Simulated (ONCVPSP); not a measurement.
## Pseudopotential generation, with input and output: Mn

System: manganese (Mn, Z = 25), core [Ne], reference valence 3s2 3p6 3d5 4s1.5 4p0.5, valence charge 15.
Method: ONCV potential, revPBE, scalar-relativistic, made with ONCVPSP 4.0.1.

## Input file
```
# ATOM AND REFERENCE CONFIGURATION
# atsym  z   nc   nv     iexc    psfile
  Mn 25.00    3    5  -102130      upf
#
#   n    l    f
    1    0    2.00
    2    0    2.00
    2    1    6.00
    3    0    2.00
    3    1    6.00
    3    2    5.00
    4    0    1.50
    4    1    0.50
#
# PSEUDOPOTENTIAL AND OPTIMIZATION
# lmax
    3
#
#   l,   rc,      ep,       ncon, nbas, qcut
    0    1.25    0.00    3    8   12.20
    1    1.40    0.00    3    7    8.00
    2    1.15    0.00    3    8   15.20
    3    1.40    0.35    5    9    7.00
#
# LOCAL POTENTIAL
# lloc, lpopt,  rc(5),   dvloc0
    4    1    0.80    3.00
#
# VANDERBILT-KLEINMAN-BYLANDER PROJECTORs
# l, nproj, debl
    0    3    2.70
    1    2    2.70
    2    2    1.80
    3    1    0.40
#
# MODEL CORE CHARGE
# icmod, fcfact, rcfact
    3    1.90    1.70
#
# LOG DERIVATIVE ANALYSIS
# epsh1, epsh2, depsh
   -5.00    5.00    0.04
#
# OUTPUT GRID
# rlmax, drl
    6.00    0.01
#
# TEST CONFIGURATIONS
# ncnf
    4
# nvcnf
#   n    l    f
    5
    3    0    2.00
    3    1    6.00
    3    2    5.00
    4    0    2.00
    4    1    0.00
#
    5
    3    0    2.00
    3    1    6.00
    3    2    5.00
    4    0    1.00
    4    1    0.00
#
    5
    3    0    2.00
    3    1    6.00
    3    2    5.00
    4    0    0.00
    4    1    0.00
#
    5
    3    0    2.00
    3    1    6.00
    3    2    4.00
    4    0    0.00
    4    1    0.00
#
```

Run as:
```bash
oncvpsp.x < Mn.dat > Mn.out
```

## Log (extracts)
```
ONCVPSP  (Optimized Norm-Conservinng Vanderbilt PSeudopotential)
scalar-relativistic version 4.0.1

#   n    l    f        energy (Ha)
    1    0    2.00    -2.3633570E+02
    2    0    2.00    -2.7373621E+01
    2    1    6.00    -2.3186562E+01
    3    0    2.00    -3.1893457E+00
    3    1    6.00    -2.0377515E+00
    3    2    5.00    -2.7701095E-01
    4    0    1.50    -2.0482340E-01
    4    1    0.50    -6.3704695E-02

Reference configufation results
  iterations    34
  all-electron total energy (Ha)   -1.15836256D+03

Begin loop to  construct optimized pseudo wave functions
and semi-local pseudopoentials for all angular momenta

   Wellstate for l =  0  n =  5
     eigenvalue =   2.4952
     asymptotic potential =   2.9952
     half-point radius =  2.5131

Calculating optimized projector #   1

 for l=   0

    Fraction of norm inside rc  0.892726
    Optimizing pswf for qcut=  12.19 a_B^-1,  ecut=  74.32 Ha
    Residual kinetic energy error=  2.02D-08 Ha

    Energy error per electron        Cutoff
         Ha          eV             Ha
         0.01000     0.27211       33.84
         0.00100     0.02721       44.15
         0.00010     0.00272       52.60
         0.00001     0.00027       59.67

Calculating optimized projector #   2

 for l=   0

    Fraction of norm inside rc  0.032899
    Optimizing pswf for qcut=  12.19 a_B^-1,  ecut=  74.32 Ha
    Residual kinetic energy error=  3.21D-09 Ha

    Energy error per electron        Cutoff
         Ha          eV             Ha
         0.01000     0.27211       22.07
         0.00100     0.02721       35.63
         0.00010     0.00272       46.06
         0.00001     0.00027       54.69

Calculating optimized projector #   3

 for l=   0

    Fraction of norm inside rc  0.070581
    Optimizing pswf for qcut=  12.19 a_B^-1,  ecut=  74.32 Ha
    Residual kinetic energy error=  1.88D-08 Ha

    Energy error per electron        Cutoff
         Ha          eV             Ha
         0.01000     0.27211       30.17
         0.00100     0.02721       42.11
         0.00010     0.00272       51.73
         0.00001     0.00027       59.66

Calculating optimized projector #   1

 for l=   1

    Fraction of norm inside rc  0.902234
    Optimizing pswf for qcut=   7.99 a_B^-1,  ecut=  31.89 Ha
    Residual kinetic energy error=  2.94D-05 Ha

    Energy error per electron        Cutoff
         Ha          eV             Ha
         0.01000     0.27211       20.72
         0.00100     0.02721       25.64
         0.00010     0.00272       29.63
         0.00001     0.00027       56.38

Calculating optimized projector #   2

 for l=   1

    Fraction of norm inside rc  0.016724
    Optimizing pswf for qcut=   7.99 a_B^-1,  ecut=  31.89 Ha
    Residual kinetic energy error=  2.65D-06 Ha

    Energy error per electron        Cutoff
         Ha          eV             Ha
         0.01000     0.27211       12.80
         0.00100     0.02721       19.54
         0.00010     0.00272       25.23
         0.00001     0.00027       29.48

   Wellstate for l =  2  n =  5
     eigenvalue =   1.5230
     asymptotic potential =   2.0230
     half-point radius =  4.1643

Calculating optimized projector #   1

 for l=   2

    Fraction of norm inside rc  0.573367
    Optimizing pswf for qcut=  15.21 a_B^-1,  ecut= 115.71 Ha
    Residual kinetic energy error=  8.77D-08 Ha

    Energy error per electron        Cutoff
         Ha          eV             Ha
         0.01000     0.27211       60.58
         0.00100     0.02721       75.29
         0.00010     0.00272       87.17
         0.00001     0.00027       96.85

Calculating optimized projector #   2

 for l=   2

    Fraction of norm inside rc  0.064766
    Optimizing pswf for qcut=  15.21 a_B^-1,  ecut= 115.71 Ha
    Residual kinetic energy error=  1.82D-08 Ha

    Energy error per electron        Cutoff
         Ha          eV             Ha
         0.01000     0.27211       53.44
         0.00100     0.02721       70.33
         0.00010     0.00272       84.09
         0.00001     0.00027       95.05

   Wellstate for l =  3  n =  4
     eigenvalue =   0.3500
     asymptotic potential =   0.8500
     half-point radius =  8.3910

Calculating optimized projector #   1

 for l=   3

    Fraction of norm inside rc  0.000515
    Optimizing pswf for qcut=   7.00 a_B^-1,  ecut=  24.49 Ha
    Residual kinetic energy error=  2.81D-06 Ha

    Energy error per electron        Cutoff
         Ha          eV             Ha
         0.01000     0.27211        1.14
         0.00100     0.02721        2.97
         0.00010     0.00272        9.32
         0.00001     0.00027       18.96

Construct Vanderbilt / Kleinmman-Bylander projectors

B matrix Hermiticity error, ll=   0
   1   2    2.6289E-04
   1   3   -6.9718E-04
   2   3    9.8480E-05

  Orthonormal projector coefficients  2.1740E+01  3.7060E+00  3.6645E-01

B matrix Hermiticity error, ll=   1
   1   2    1.0244E-04

  Orthonormal projector coefficients -8.1474E+01  2.5631E+00

B matrix Hermiticity error, ll=   2
   1   2   -1.4713E-04

  Orthonormal projector coefficients -1.1368E+01 -2.1497E+00

Model core correction analysis
  based on d2Exc/dn_idn_j

d2excae - all-electron derivatives

   -4.304912D-02   -3.967455D-02   -2.785498D-02   -1.945221D-03
   -7.793108D-04
   -3.967487D-02   -3.785626D-02   -2.766565D-02   -2.350615D-03
   -8.332241D-04
   -2.785552D-02   -2.766594D-02   -2.562221D-02   -7.899883D-03
   -3.251743D-03
   -1.944884D-03   -2.350010D-03   -7.897690D-03   -3.369003D-02
   -2.558723D-02
   -7.792815D-04   -8.330891D-04   -3.249394D-03   -2.559102D-02
   -2.932702D-02

d2excps - pseudofunction derivatives with no core correction

   -4.342777D-02   -4.061023D-02   -3.072812D-02   -2.041635D-03
   -8.412528D-04
   -4.061037D-02   -3.854485D-02   -3.011710D-02   -2.424027D-03
   -8.640642D-04
   -3.072856D-02   -3.011733D-02   -2.713106D-02   -8.074219D-03
   -3.329499D-03
   -2.041257D-03   -2.423418D-03   -8.072033D-03   -3.369729D-02
   -2.558992D-02
   -8.412180D-04   -8.639282D-04   -3.327154D-03   -2.559370D-02
   -2.932809D-02

rms 2nd derivative error    1.153861E-03

rmatch, rhocmatch    0.4362   35.7159

Teter function model core charge with specified parameters

d2excps - pseudofunction derivatives with core correction

   -3.958520D-02   -3.739196D-02   -2.839597D-02   -1.751234D-03
   -7.211065D-04
   -3.739208D-02   -3.588543D-02   -2.810264D-02   -2.179657D-03
   -7.645301D-04
   -2.839629D-02   -2.810285D-02   -2.549058D-02   -7.903978D-03
   -3.257006D-03
   -1.750866D-03   -2.179033D-03   -7.901786D-03   -3.367658D-02
   -2.558127D-02
   -7.210642D-04   -7.643883D-04   -3.254658D-03   -2.558506D-02
   -2.932455D-02

rms 2nd derivative error    1.047642E-03

Pseudoatom total energy -103.885487

Diagnostic tests using Vanderbilt-Kleinman-Bylander pseudopotentials
  1 or more projectors used as specified by nproj input data

   l    rcore       rmatch      e in        delta e   norm test  slope test

   0   1.2574780   1.2956577  -3.1893457  -0.0000007   1.0001656   1.0001668
   0   1.2574780   1.2956577  -0.2048234   0.0000063   1.0000634   1.0000505
   0   1.2574780   1.2956577   2.4951766   0.0001391   1.0003577   1.0003577

   1   1.4004385   1.4429588  -2.0377515   0.0000928   0.9999655   1.0000088
   1   1.4004385   1.4429588  -0.0637047   0.0000073   1.0002366   1.0000809

   2   1.1564548   1.1915673  -0.2770110  -0.0000035   1.0000899   1.0000821
   2   1.1564548   1.1915673   1.5229890  -0.0000077   1.0002831   1.0002831

   3   1.4004385   1.4429588   0.3500000   0.0000446   1.0000030   1.0000030

 Testing for bound ghosts
   n   l    E NL Schr. Eq   E Basis Diag.   E Cutoff

   1   0       -3.189346       -3.189333    221.22
   2   0       -0.204817        0.003323    221.22

       1                      -56.443595    113.98  WARNING - GHOST(-)
   2   1       -2.037659       -2.037601    113.98
   3   1       -0.063697        0.176278    113.98

   3   2       -0.277014       -0.259677    257.26

 Testing for highly-localized positive-energy ghosts
       l    <radius>/rc     E Basis Diag.   E Cutoff

Test configuration 0

   n   l     f        eae           eps        diff
   1   0  2.0000 -236.33570070
   2   0  2.0000  -27.37362057
   2   1  6.0000  -23.18656193
   3   0  2.0000   -3.18934567   -3.18934634   -6.67D-07
   3   1  6.0000   -2.03775154   -2.03765879    9.28D-05
   3   2  5.0000   -0.27701095   -0.27701442   -3.47D-06
   4   0  1.5000   -0.20482340   -0.20481712    6.28D-06
   4   1  0.5000   -0.06370469   -0.06369739    7.30D-06

    Total energies and differences
      AE_ref= -1.15836256D+03  AE_tst= -1.15836256D+03  dif=  0.00D+00
      PS_ref= -1.03885487D+02  PS_tst= -1.03885487D+02  dif=  7.11D-14
      PSP excitation error= -7.11D-14

Test configuration 1

   n   l     f        eae           eps        diff
   1   0  2.0000 -236.30418152
   2   0  2.0000  -27.34382636
   2   1  6.0000  -23.15666106
   3   0  2.0000   -3.15800011   -3.15800396   -3.85D-06
   3   1  6.0000   -2.00630328   -2.00620069    1.03D-04
   3   2  5.0000   -0.24681870   -0.24680049    1.82D-05
   4   0  2.0000   -0.18560202   -0.18559789    4.13D-06

    Total energies and differences
      AE_ref= -1.15836256D+03  AE_tst= -1.15843186D+03  dif= -6.93D-02
      PS_ref= -1.03885487D+02  PS_tst= -1.03954797D+02  dif= -6.93D-02
      PSP excitation error=  7.82D-06

Test configuration 2

   n   l     f        eae           eps        diff
   1   0  2.0000 -236.60784259
   2   0  2.0000  -27.64058870
   2   1  6.0000  -23.45399984
   3   0  2.0000   -3.45905979   -3.45899832    6.15D-05
   3   1  6.0000   -2.30791692   -2.30777669    1.40D-04
   3   2  5.0000   -0.54478026   -0.54482737   -4.71D-05
   4   0  1.0000   -0.43195529   -0.43192990    2.54D-05

    Total energies and differences
      AE_ref= -1.15836256D+03  AE_tst= -1.15812572D+03  dif=  2.37D-01
      PS_ref= -1.03885487D+02  PS_tst= -1.03648637D+02  dif=  2.37D-01
      PSP excitation error= -8.90D-06

Test configuration 3

   n   l     f        eae           eps        diff
   1   0  2.0000 -236.96549404
   2   0  2.0000  -27.98824985
   2   1  6.0000  -23.80248574
   3   0  2.0000   -3.81082712   -3.81072866    9.85D-05
   3   1  6.0000   -2.65975186   -2.65958973    1.62D-04
   3   2  5.0000   -0.88950722   -0.88966912   -1.62D-04

    Total energies and differences
      AE_ref= -1.15836256D+03  AE_tst= -1.15755825D+03  dif=  8.04D-01
      PS_ref= -1.03885487D+02  PS_tst= -1.03081158D+02  dif=  8.04D-01
      PSP excitation error= -1.60D-05

Test configuration 4

psatom: WARNING lschvkbb convergence error n,l,iter=   3   1   3
ea(ii),et,emin,emax -6.369739E-02 -7.006713E-02 -7.006713E-02 -7.006713E-02
run_config: WARNING for fully non-local PS atom, stg. 1
 WARNING no output for configuration 5
```

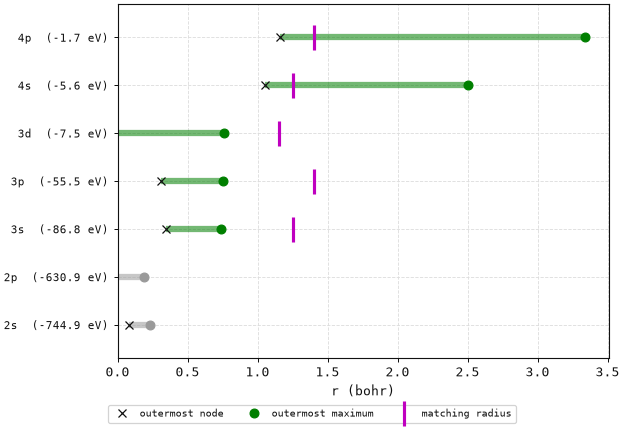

Outer shells of the all-electron reference atom: each bar runs from the outermost node (or the nucleus) to the outermost maximum of u(r); the tick is the radius chosen for the pseudo-wave. Shells without a tick have no pseudo-wave of their own. Levels, nodes and maxima are from ld1.x, scalar-relativistic.

- Radii against the shells: 3s: 1.25 bohr, outside the maximum; 3p: 1.40 bohr, outside the maximum; 3d: 1.15 bohr, outside the maximum; 4s: 1.25 bohr, between node and maximum; 4p: 1.40 bohr, between node and maximum.

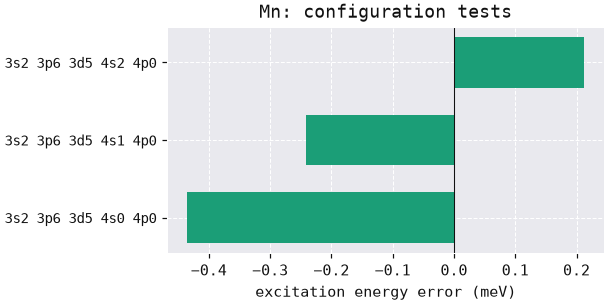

Errors, all-electron minus pseudo, of the energies of valence configurations relative to the unpolarised reference 3s2 3p6 3d5 4s1.5 4p0.5. Not all tests gave a result: 1 of 4 tests not solved.

- Worst configuration: 3s2 3p6 3d5 4s0 4p0 (charge +2): the error is -0.4 meV on an all-electron energy of +21.89 eV relative to the reference, or 0.002 %.
- Errors in meV: 3s2 3p6 3d5 4s2 4p0: +0.2; 3s2 3p6 3d5 4s1 4p0: -0.2; 3s2 3p6 3d5 4s0 4p0: -0.4.
- Configurations within 10 meV and within 50 meV: 3 and 3 of 3. The potential isn't sound: its ghost test gives GHOST(-) flagged for p at -1535.9 eV; no localised positive-energy state flagged.

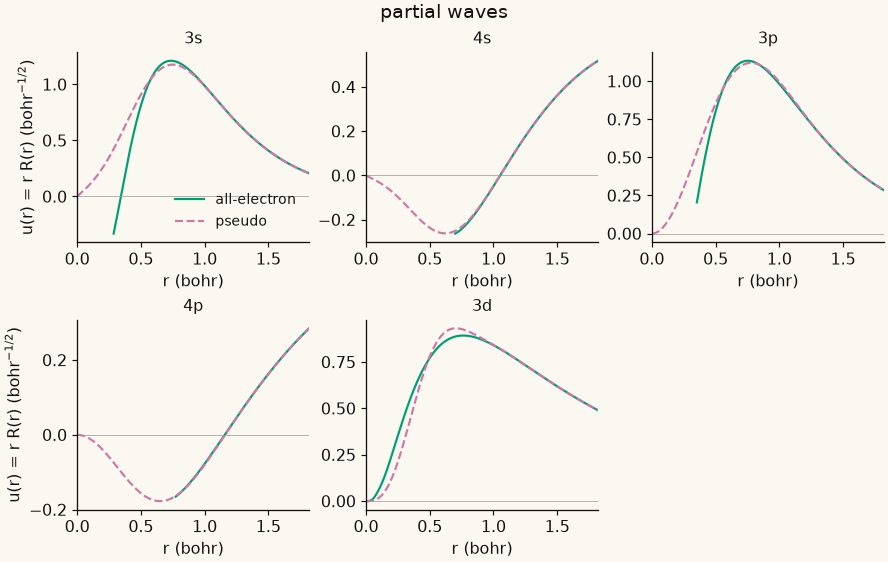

Pseudo-waves (dashed) against the all-electron radial functions (solid). The innermost oscillations of some all-electron curves aren't drawn. Reference configuration 3s2 3p6 3d5 4s1.5 4p0.5.

- Matching radii: 3s at 1.25 bohr; 4s at 1.25 bohr; 3p at 1.40 bohr; 4p at 1.40 bohr; 3d at 1.15 bohr. The curves merge smoothly, so the plot gives these only roughly.
- Nodes of the pseudo-waves: 3s has no node; 4s has a node at about 1.1 bohr; 3p has no node; 4p has a node at about 1.2 bohr; 3d has no node. A node in 4s and 4p is expected, since a lower shell of the same l is also in the valence and the two must stay orthogonal.

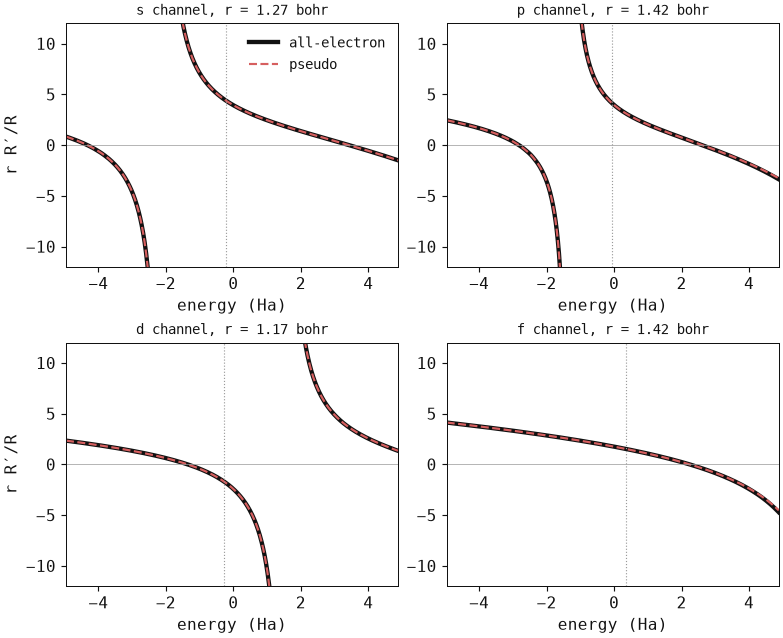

Logarithmic derivatives r R′/R at the test radius against energy, all-electron atom (solid) and pseudo-atom (dashed). Here R(r) is the radial function. The dotted line marks the reference energy of the channel.

- Ghost states: the plot shows none: pseudo and all-electron curves have the same branches in all channels drawn. The separate test gives: GHOST(-) flagged for p at -1535.9 eV; no localised positive-energy state flagged. The bound ghosts lie below the range of the plot.
- Poles, where the radial function vanishes at the test radius: s: all-electron at -2.1 Ha, pseudo at -2.1 Ha; p: all-electron at -1.3 Ha, pseudo at -1.3 Ha; d: all-electron at 1.5 Ha, pseudo at 1.5 Ha; f: all-electron at no energy in the range, pseudo at no energy in the range.
- Zeros of the logarithmic derivative: s: all-electron -4.3 and 3.4 Ha, pseudo -4.3 and 3.4 Ha; p: all-electron -2.8 and 2.6 Ha, pseudo -2.8 and 2.6 Ha; d: all-electron -1.4 Ha, pseudo -1.4 Ha; f: all-electron 2.2 Ha, pseudo 2.2 Ha.

## Summary

- outcome: generated, with a ghost state
- cutoffs needed: 75 Ha and 87 Ha (the cutoffs at which the residual kinetic energy of the hardest occupied pseudo-wave falls to 1 and 0.1 mHa per electron)
- ghost test: GHOST(-) flagged for p at -1535.9 eV; no localised positive-energy state flagged
- configuration tests: 1 of 4 tests not solved
- rms error of d²Exc/dni dnj: 1.15 mHa without and 1.05 mHa with the model core
- largest excitation error among the tests solved: -0.4 meV (all-electron minus pseudo) for 3s2 3p6 3d5 4s0 4p0
- range over which the phases arctan(r R′/R) at the test radius agree within 0.05 rad (a looser test near the poles than one of phase shifts): s: over the whole range computed; p: over the whole range computed; d: over the whole range computed; f: over the whole range computed
- hardware: 1 CPU thread, shared host
- wall time: 6.4 s

## Remarks

The potential has a bound ghost state, so it can't be used as it stands. Warnings of the program, in the generation or the tests: psatom: WARNING lschvkbb convergence error n,l,iter= 3 1 3.
